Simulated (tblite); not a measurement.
## Molecular dynamics, with input and output: C2H3Al

The run: molecular dynamics of C2H3Al (ethynylalumane). Method and program: GFN2-xTB Langevin dynamics, gas phase (tblite 0.8.0).

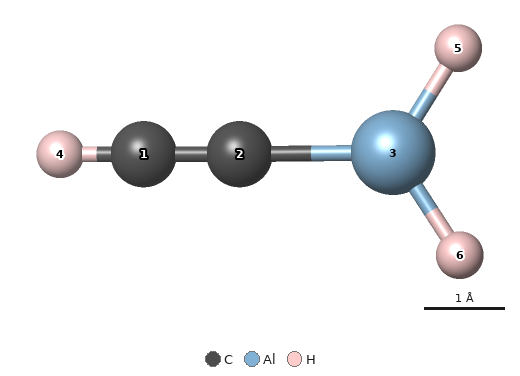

Figure 1. The structure as given in the input (ball-and-stick view, seen on its broad side; atoms are numbered from 1 in the order of the input). Sticks mark near contacts. Bond lengths as drawn: Al–C 1.94 Å, Al–H 1.55 Å, C–C 1.21 Å and C–H 1.06 Å.

Input:
```
{"job": {"dt": 1.5, "steps": 8000, "equilibration": 400, "friction": 0.005, "h_mass": 4.0, "temperature": 600, "xc": "GFN2-xTB", "basis": "xTB", "kind": "md"}, "charge": 0, "multiplicity": 1}
C      1.871770    -0.217912    -0.049857
C      0.667218    -0.069594    -0.032128
Al    -1.263299     0.151841     0.008077
H      2.919763    -0.346542    -0.065858
H     -2.186295    -0.762967     0.853534
H     -1.996668     1.253134    -0.800065
```

The first line tells a small driver script what to run in tblite; the rest is the geometry in Å.

Launched with:
```bash
OMP_NUM_THREADS=1 python <driver script> task.json out
```

What the program printed:
```
t/fs     T/K   E - E0/eV
     0.0    504.8     0.0000
   525.0    598.5     0.2415
  1050.0    516.7     0.2802
  1575.0    891.3     0.2796
  2100.0    447.3     0.2318
  2625.0    500.4     0.1396
  3150.0    348.0     0.4088
  3675.0    910.5     0.2352
  4200.0    541.8     0.2744
  4725.0    290.7     0.3835
  5250.0    609.7     0.4692
  5775.0    474.1     0.1479
  6300.0    412.5     0.0920
  6825.0    658.3     0.3479
  7350.0    479.8     0.1576
  7875.0    417.8     0.3084
  8400.0    554.6     0.2663
  8925.0    820.0     0.2746
  9450.0    853.2     0.5313
  9975.0    527.4     0.3699
 10500.0    456.7     0.3819
 11025.0    855.4     0.2060
 11550.0    356.5     0.1922
 12075.0    326.4     0.3088
 12600.0    515.9     0.3896
```

Trajectory as extended XYZ (Å, eV, eV/Å), 25 frames, from step=0 to step=8400:
```
6
Properties=species:S:1:pos:R:3:forces:R:3 step=0 time_fs=0.0 energy=-184.83699 temperature=504.8
C     1.8718   -0.2179   -0.0499   -0.0010  -0.0010   0.0000
C     0.6672   -0.0696   -0.0321    0.0010  -0.0020   0.0010
Al   -1.2633    0.1518    0.0081   -0.0010  -0.0010   0.0010
H     2.9198   -0.3465   -0.0659    0.0000   0.0030  -0.0010
H    -2.1863   -0.7630    0.8535   -0.0010   0.0010  -0.0010
H    -1.9967    1.2531   -0.8001    0.0020   0.0000   0.0000
6
Properties=species:S:1:pos:R:3:forces:R:3 step=350 time_fs=525.0 energy=-184.59548 temperature=598.5
C     1.6461    1.6414   -1.1783   -0.3140  -0.3750   0.4480
C     0.7827    1.5849   -0.2930    2.4280  -0.2210  -2.0220
Al   -0.6665    2.1345    0.7677   -0.5880   0.6220  -0.5600
H     2.4381    1.5601   -1.9453   -1.1230   0.1620   1.0730
H    -1.1532    1.8444    2.1176   -0.1660  -0.4760   1.2750
H    -1.6007    3.1291    0.1003   -0.2370   0.2870  -0.2140
6
Properties=species:S:1:pos:R:3:forces:R:3 step=700 time_fs=1050.0 energy=-184.55677 temperature=516.7
C    -0.9755    2.6797   -3.4536    0.0940  -0.5690  -3.4060
C    -1.3161    2.9285   -2.3351   -0.9840   0.1750   2.3530
Al   -1.7830    3.0214   -0.4063    1.3630   0.1520  -0.8600
H    -0.9025    2.5114   -4.5422    0.2750   0.2310   1.4750
H    -0.9226    4.0853    0.2705   -0.1500   0.3320   0.2880
H    -2.4495    2.0776    0.5672   -0.5970  -0.3200   0.1510
6
Properties=species:S:1:pos:R:3:forces:R:3 step=1050 time_fs=1575.0 energy=-184.55737 temperature=891.3
C    -3.7158    1.4871   -5.7947    0.9260  -0.3510   0.7820
C    -3.1447    1.7199   -4.7241   -1.5490  -0.1120  -1.6110
Al   -2.9537    2.3528   -2.9062    0.7540   0.2320  -0.1590
H    -3.9877    1.0811   -6.7583    0.0940   0.4810   0.6610
H    -3.7858    3.4871   -2.1190    0.2430  -0.5370  -0.1210
H    -1.5875    1.7198   -2.4166   -0.4680   0.2870   0.4480
6
Properties=species:S:1:pos:R:3:forces:R:3 step=1400 time_fs=2100.0 energy=-184.60516 temperature=447.3
C    -3.8948   -0.8096   -3.8510    2.1790   3.5090   0.1580
C    -3.3488    0.3237   -3.8095   -1.5940  -3.1920  -0.3820
Al   -2.4685    1.9409   -4.4582   -0.0440   0.5680  -0.3530
H    -4.1267   -1.8294   -3.7987   -0.3970  -0.2160   0.0590
H    -2.6135    2.4551   -6.0228    0.1110  -0.3150   0.8230
H    -1.5802    2.9096   -3.5410   -0.2540  -0.3540  -0.3060
6
Properties=species:S:1:pos:R:3:forces:R:3 step=1750 time_fs=2625.0 energy=-184.69738 temperature=500.4
C    -2.1338   -1.3681   -0.5178    1.0870  -1.3280   1.0600
C    -2.4565   -0.3060   -0.9774   -1.1810   1.6810  -1.0500
Al   -3.3162    1.1345   -2.0867    0.2530  -0.5040   0.2710
H    -1.6242   -2.1490    0.0154   -0.4680   0.2280  -0.3820
H    -4.8163    1.6613   -2.1769    0.3220  -0.2000   0.1650
H    -2.3612    1.8173   -3.0829   -0.0130   0.1220  -0.0640
6
Properties=species:S:1:pos:R:3:forces:R:3 step=2100 time_fs=3150.0 energy=-184.42816 temperature=348.0
C    -2.2316   -0.8783    0.4303   -0.8340  -0.0780   0.5010
C    -2.2506    0.2676    0.0152    0.4420  -0.3110  -0.1660
Al   -2.5511    1.1222   -1.6683   -0.4810   1.5200  -0.0020
H    -2.5375   -1.7130    1.0100    0.5330  -0.1170  -0.0340
H    -3.1405    0.2617   -2.8282    0.2330   0.1800  -0.0590
H    -2.5425    2.8222   -1.7454    0.1080  -1.1940  -0.2390
6
Properties=species:S:1:pos:R:3:forces:R:3 step=2450 time_fs=3675.0 energy=-184.60179 temperature=910.5
C    -1.3407   -0.6996   -0.6492    0.7520  -2.4710   1.5270
C    -1.4621    0.3014   -1.2974   -0.3520   1.3550  -0.8110
Al   -1.1711    1.9296   -2.3155    1.0950   0.0270  -0.8770
H    -1.1146   -1.6157   -0.0818   -0.5210   1.1380  -0.6920
H    -1.3156    3.4016   -1.8141   -0.2220  -0.1550  -0.0530
H    -0.3087    1.8108   -3.7842   -0.7530   0.1060   0.9050
6
Properties=species:S:1:pos:R:3:forces:R:3 step=2800 time_fs=4200.0 energy=-184.56264 temperature=541.8
C     0.7806    0.5498   -0.7482   -1.2710   1.3280  -2.0210
C     0.2126    1.1526   -1.6408    0.5450  -0.5110   1.0900
Al   -0.6198    1.8607   -3.1667   -1.2190   0.0430  -2.0470
H     1.3107   -0.0067   -0.1130    1.3160  -1.3550   1.9120
H    -1.3577    1.0552   -4.4097    0.4490   0.0220   0.7970
H    -0.7863    3.3058   -3.6139    0.1810   0.4730   0.2690
6
Properties=species:S:1:pos:R:3:forces:R:3 step=3150 time_fs=4725.0 energy=-184.45352 temperature=290.7
C    -0.2768    0.9554   -2.2598    0.9890   2.1100  -0.4810
C     0.4020    1.9684   -2.5052   -1.6860  -1.2160   0.3430
Al    0.0759    3.8902   -2.8445   -0.6070  -0.8380   1.7830
H    -0.8651    0.1117   -2.0417    0.1880  -0.3660   0.0560
H    -0.8836    4.9172   -2.0326    0.1540  -0.5690  -0.3030
H     0.8902    4.5988   -3.7814    0.9610   0.8800  -1.3980
6
Properties=species:S:1:pos:R:3:forces:R:3 step=3500 time_fs=5250.0 energy=-184.36776 temperature=609.7
C     1.1362    0.7832   -3.1132   -0.6310  -5.1660   0.5440
C     1.1782    1.9375   -3.3379    0.5450   5.1420  -1.5740
Al    1.3621    3.5736   -4.5603   -0.7580  -0.0990  -0.1070
H     0.9556   -0.2860   -3.0096    0.3310   1.0260   0.2370
H     0.8119    5.1761   -4.3405    0.5350  -1.0640   0.0180
H     1.7668    3.2839   -6.1322   -0.0210   0.1610   0.8820
6
Properties=species:S:1:pos:R:3:forces:R:3 step=3850 time_fs=5775.0 energy=-184.68913 temperature=474.1
C     1.6864    3.5867   -3.2237   -1.1760   0.0480   1.3020
C     2.2324    3.7391   -4.2915    0.0910   0.2230  -0.3870
Al    3.3465    4.0369   -5.8440    1.1850  -0.4590  -0.4940
H     1.0635    3.5182   -2.3293    0.8030  -0.0670  -0.8690
H     3.5056    5.1563   -6.9604   -0.3780  -0.0960   0.3470
H     4.5345    2.9615   -6.0797   -0.5250   0.3510   0.1010
6
Properties=species:S:1:pos:R:3:forces:R:3 step=4200 time_fs=6300.0 energy=-184.74501 temperature=412.5
C    -0.1235    3.6823   -3.6238    0.5240   0.2200  -0.4560
C     0.7225    4.0370   -4.4123    0.0680   0.2370  -0.5210
Al    1.4677    4.7571   -6.0492    0.1030  -0.3440   0.5190
H    -0.7373    3.3535   -2.8744   -0.8570  -0.4570   1.0060
H     2.8805    5.2983   -6.0010    0.3700   0.2660  -0.1600
H     0.7396    4.7217   -7.3780   -0.2070   0.0780  -0.3870
6
Properties=species:S:1:pos:R:3:forces:R:3 step=4550 time_fs=6825.0 energy=-184.48914 temperature=658.3
C    -0.6759    3.9112   -5.1814    3.6050   3.4860  -1.0370
C     0.1546    4.7972   -5.4550   -0.5890  -1.5300   0.7270
Al    2.0840    5.3857   -5.4634   -1.4210  -0.6880   0.1690
H    -1.5131    3.4556   -4.8865   -2.1330  -1.4760   0.5430
H     2.8085    4.6908   -6.5874    0.5230   0.0490  -0.3360
H     2.8643    6.1787   -4.3852    0.0160   0.1590  -0.0660
6
Properties=species:S:1:pos:R:3:forces:R:3 step=4900 time_fs=7350.0 energy=-184.67937 temperature=479.8
C     0.3253    4.9893   -4.3165    0.0610   0.1220  -0.1240
C     1.2421    5.5671   -3.8035    1.4320   0.8240   0.7740
Al    2.7455    6.6827   -3.2397   -1.1240  -0.8010   0.0460
H    -0.4291    4.5880   -4.8657   -1.3460  -0.8690  -0.7010
H     3.3952    7.5582   -4.2226    0.6180   0.6810  -0.7640
H     3.2004    6.7638   -1.8246    0.3580   0.0420   0.7690
6
Properties=species:S:1:pos:R:3:forces:R:3 step=5250 time_fs=7875.0 energy=-184.52861 temperature=417.8
C     2.7784    2.9897   -3.4061   -0.4880   3.2410   1.4660
C     2.7665    4.1222   -2.8666    0.2090  -3.3570  -1.7610
Al    2.1052    5.8270   -2.2592   -0.1750  -0.7190   0.1250
H     2.6128    2.0517   -3.8632    0.3490  -0.0140   0.0680
H     0.6872    6.1199   -2.8919    0.3630   0.4380   0.2740
H     2.8616    6.4928   -1.0765   -0.2580   0.4120  -0.1710
6
Properties=species:S:1:pos:R:3:forces:R:3 step=5600 time_fs=8400.0 energy=-184.57067 temperature=554.6
C     2.7193    0.8954   -4.1810   -1.5970   1.9370   0.8020
C     2.0034    1.7892   -3.7437    0.8610   0.3540  -0.2410
Al    1.4203    3.5728   -3.0616    0.2410  -0.5460   0.4180
H     3.0428    0.0747   -4.6833    0.8370  -1.4650  -0.6410
H     0.0786    3.4171   -2.3399   -0.2290   0.2380  -0.0100
H     2.0829    5.0355   -2.8807   -0.1130  -0.5190  -0.3290
6
Properties=species:S:1:pos:R:3:forces:R:3 step=5950 time_fs=8925.0 energy=-184.56243 temperature=820.0
C     1.6213   -0.9284   -6.5263    0.4150   1.4540   2.5850
C     1.7687   -0.2816   -5.4979    0.2430  -0.0840   0.2260
Al    2.0238    0.6115   -3.6973   -0.6980   0.4930  -0.5610
H     1.5597   -1.6571   -7.2202   -0.2670  -1.1690  -1.7510
H     3.1842    0.6509   -2.5957   -0.2060  -0.2450  -0.4230
H     0.8006    1.5891   -3.2773    0.5130  -0.4490  -0.0760
6
Properties=species:S:1:pos:R:3:forces:R:3 step=6300 time_fs=9450.0 energy=-184.30571 temperature=853.2
C     3.3458   -2.7144   -6.7775   -2.1730   0.3700  -4.2480
C     3.6395   -2.6991   -5.6299    0.7170  -0.2780   3.3590
Al    4.2037   -1.4115   -4.3406    0.6200   1.3670   0.2510
H     2.7857   -2.6661   -7.7106    0.8930  -0.4410   0.5990
H     5.7641   -1.1175   -4.4794   -0.4360  -0.0880   0.3640
H     3.3614   -0.2229   -3.5066    0.3790  -0.9300  -0.3240
6
Properties=species:S:1:pos:R:3:forces:R:3 step=6650 time_fs=9975.0 energy=-184.46707 temperature=527.4
C     2.2260   -3.3446   -5.9112    4.3840   3.9810   2.6900
C     3.0352   -2.5649   -5.3371   -1.7330  -1.9700  -1.8150
Al    4.5122   -1.2854   -5.0376   -0.1810  -0.1840  -0.2580
H     1.3292   -3.7666   -5.9810   -2.3530  -1.6140  -0.6990
H     4.3954    0.0397   -4.1827    0.0260  -0.2970  -0.1150
H     5.8825   -1.5116   -5.7685   -0.1440   0.0840   0.1970
6
Properties=species:S:1:pos:R:3:forces:R:3 step=7000 time_fs=10500.0 energy=-184.45510 temperature=456.7
C     0.8392   -3.9727   -4.3302    0.6410   2.6230  -1.1440
C     1.0646   -3.0071   -5.0970   -0.8920  -3.0760   1.9830
Al    2.2158   -1.5258   -5.2780    0.2050  -0.2060  -1.3970
H     0.6144   -4.6003   -3.5079   -0.1870  -0.3430  -0.4030
H     2.1311   -0.3531   -4.4189    0.0000   1.0320   0.9750
H     3.1946   -1.3751   -6.4548    0.2330  -0.0290  -0.0140
6
Properties=species:S:1:pos:R:3:forces:R:3 step=7350 time_fs=11025.0 energy=-184.63099 temperature=855.4
C     2.7953   -3.7175   -3.4821    0.6880  -0.1640   0.3190
C     1.9091   -2.8904   -3.5006    0.1620  -0.4320  -0.0800
Al    0.9814   -1.2382   -3.4597   -0.1310   0.4300   1.5580
H     3.6295   -4.3629   -3.3477   -0.3370  -0.0870  -0.2080
H     0.4390   -0.5134   -4.5815   -0.5610   0.6270  -1.5250
H     0.7056   -0.3369   -2.1817    0.1780  -0.3740  -0.0630
6
Properties=species:S:1:pos:R:3:forces:R:3 step=7700 time_fs=11550.0 energy=-184.64475 temperature=356.5
C     1.7805   -2.6614   -4.6554   -0.2610   0.9610   0.3440
C     1.0102   -1.9602   -3.9995   -0.3690  -0.9530  -0.4990
Al   -0.8255   -1.3022   -3.4269    1.2310   0.2550  -0.4540
H     2.5944   -3.0591   -5.2361   -0.5210   0.0840   0.4570
H    -2.1792   -2.0579   -3.2961    0.0910  -0.0860   0.0620
H    -0.8803    0.2548   -3.2415   -0.1720  -0.2620   0.0900
6
Properties=species:S:1:pos:R:3:forces:R:3 step=8050 time_fs=12075.0 energy=-184.52816 temperature=326.4
C     1.1530   -2.0517   -7.2191    1.2350   0.5090  -0.7600
C     0.5677   -1.9329   -6.1682    0.3610  -0.1930  -0.0090
Al   -0.3234   -1.9672   -4.5032   -0.7730  -0.9000   1.1820
H     1.8628   -1.9093   -8.0089   -0.6080  -0.3510   0.0510
H    -0.2633   -2.7889   -3.0960    0.4270   0.3350  -0.5670
H    -1.6169   -1.2368   -4.5577   -0.6410   0.6010   0.1040
6
Properties=species:S:1:pos:R:3:forces:R:3 step=8400 time_fs=12600.0 energy=-184.44737 temperature=515.9
C     0.4471   -4.3124   -5.5634   -0.9210   1.7080  -0.1610
C    -0.1130   -3.2386   -5.3486    0.5410  -2.0550  -0.5330
Al   -0.6721   -1.7599   -4.3336   -0.0540   1.9810   1.7790
H     0.8501   -5.1050   -6.1000    0.4090  -0.7310  -0.0300
H    -1.9838   -1.3165   -3.3245    0.6900  -0.4750  -0.8890
H     0.5313   -0.6604   -4.1595   -0.6640  -0.4270  -0.1660
```

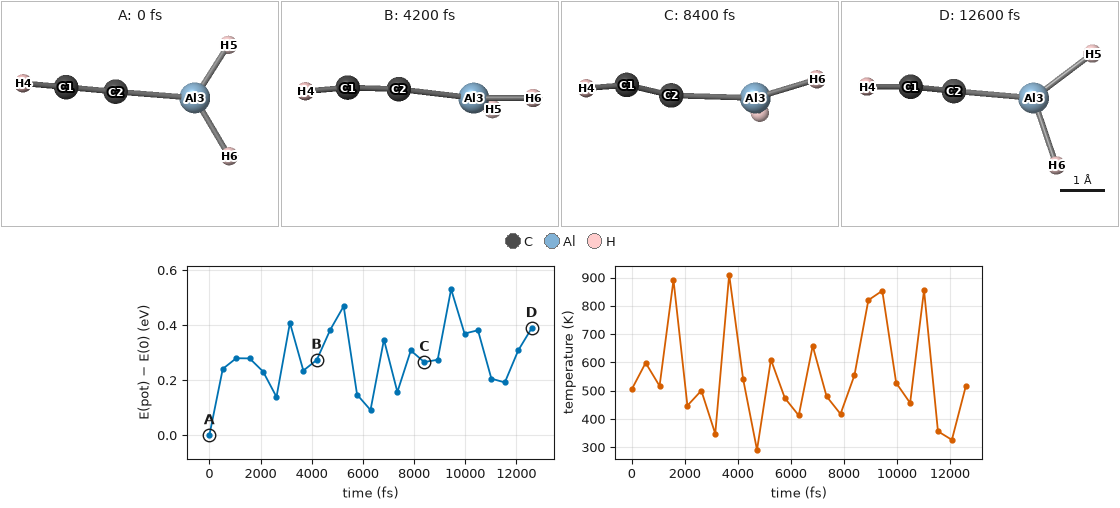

Figure 2. Frames of the molecular dynamics (ball-and-stick, seen at a tilt) above the curves, on which the letters mark them. The trajectory kept here has 25 frames over 12600 fs. The temperature starts at 505 K, ranges from 291 to 910 K and averages 556 K over the second half. The potential energy ends 0.390 eV above its first value. After an unweighted best fit of the last frame on the first, the root-mean-square displacement is 0.25 Å.

Results in brief:

```json
{"quantity": "outcome", "value": "finished"}
{"quantity": "mean temperature over the second half", "value": "556 K"}
{"quantity": "trajectory", "value": "25 frames kept, 12600 fs"}
{"quantity": "hardware", "value": "1 CPU thread, shared host"}
{"quantity": "wall time", "value": "23 s"}
{"quantity": "peak memory", "value": "0.34 GiB"}
```

Hardware used: one thread of Arm Neoverse V1. The machine was shared with other jobs.
